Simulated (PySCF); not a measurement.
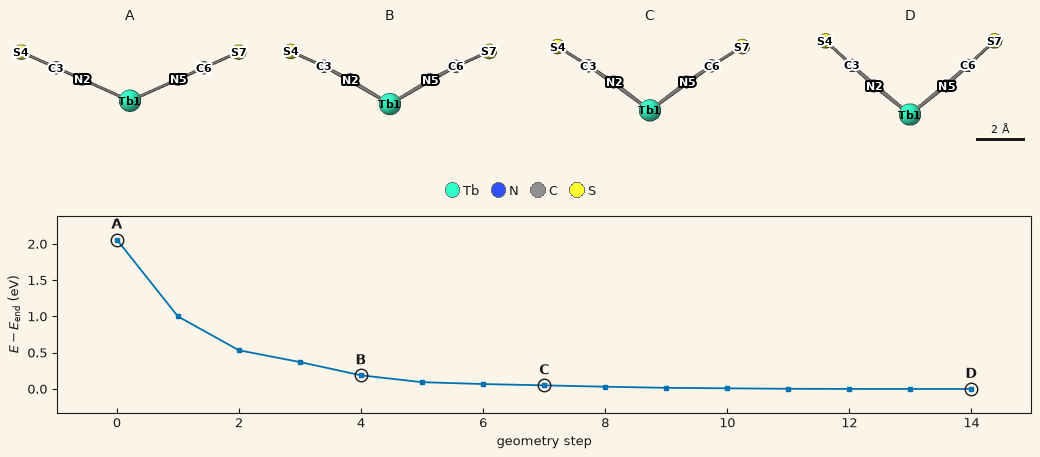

Frames of a relaxation of TbC2N2S2 (charge +2), marked on the history of the run. A ball-and-stick model, seen face on.

Computed with RKS PBE0, Tb lcecp-2-SVP with ECP53, N def2-SVP, C def2-SVP, S def2-SVP; non-relativistic Hamiltonian with scalar-relativistic core potentials; density fitting in PySCF 2.14.0.

Input file:
```
mol = gto.M(atom='''
Tb     0.00000     0.00000    -0.68990
N      2.02030    -0.00000     0.21420
C      3.10650    -0.00000     0.70030
S      4.57610    -0.00000     1.35800
N     -2.02030     0.00000     0.21420
C     -3.10650     0.00000     0.70030
S     -4.57610     0.00000     1.35800''',
    basis={'Tb': 'lcecp-2-SVP', 'N': 'def2-SVP', 'C': 'def2-SVP', 'S': 'def2-SVP'},
    ecp={'Tb': 'lcecp-2-SVP'},
    charge=2, spin=0)
mf = dft.RKS(mol, xc='PBE0')
mf.grids.atom_grid = (50, 194)  # f atoms: at least (60, 302), unpruned
mf = mf.density_fit()  # Tb AutoAux, N def2-universal-JKFIT, C def2-universal-JKFIT, S def2-universal-JKFIT
mf.conv_tol = 1e-08; mf.max_cycle = 55
mf.kernel(dm0)
# quasi-Newton relaxation in Cartesian coordinates to a largest gradient under 0.00045 Eh/bohr, steps kept in the point group
```

Run as
```bash
OMP_NUM_THREADS=2 python run.py
```

**Describe the path.**

The largest moves after the best rigid fit, 1.12 Å, are those of S4 and S7. By element the largest moves are S 1.12 Å, C 0.68 Å, Tb 0.58 Å, N 0.56 Å. Near-neighbour distances that change, for instance: Tb1–N2 2.213 → 1.948 Å, Tb1–C3 3.403 → 3.195 Å, C3–S4 1.610 → 1.526 Å, N2–C3 1.190 → 1.250 Å. Among the angles between lasting bonds that change: N2–Tb1–N5 131.8° → 103.5°, Tb1–N5–C6 180.0° → 174.7°. After 14 geometry steps the energy has fallen by 2.059 eV. The largest force component goes from 6.5 to 0.0034 eV/Å. From step 0 to 4: S atoms move most (0.40 Å), energy −1.871 eV. From step 4 to 7: S atoms move most (0.36 Å), energy −0.138 eV. From step 7 to 14: S atoms move most (0.41 Å), energy −0.050 eV.

```
step  E − E(0), eV  largest force component, eV/Å
   0        0.0000                         6.5159
   1       -1.0586                         1.8707
   2       -1.5258                         1.7362
   3       -1.6883                         1.0746
   4       -1.8715                         1.0312
   5       -1.9657                         0.4079
   6       -1.9917                         0.2018
   7       -2.0094                         0.5753
   8       -2.0283                         0.5224
   9       -2.0437                         0.2933
  10       -2.0503                         0.3546
  11       -2.0571                         0.2392
  12       -2.0589                         0.0688
  13       -2.0591                         0.0124
  14       -2.0591                         0.0034
```

The PySCF run behind this (7 atoms in its input) took 70 s of wall time on 2 threads of Intel Xeon 6975P-C (Granite Rapids). The host was shared with other jobs.
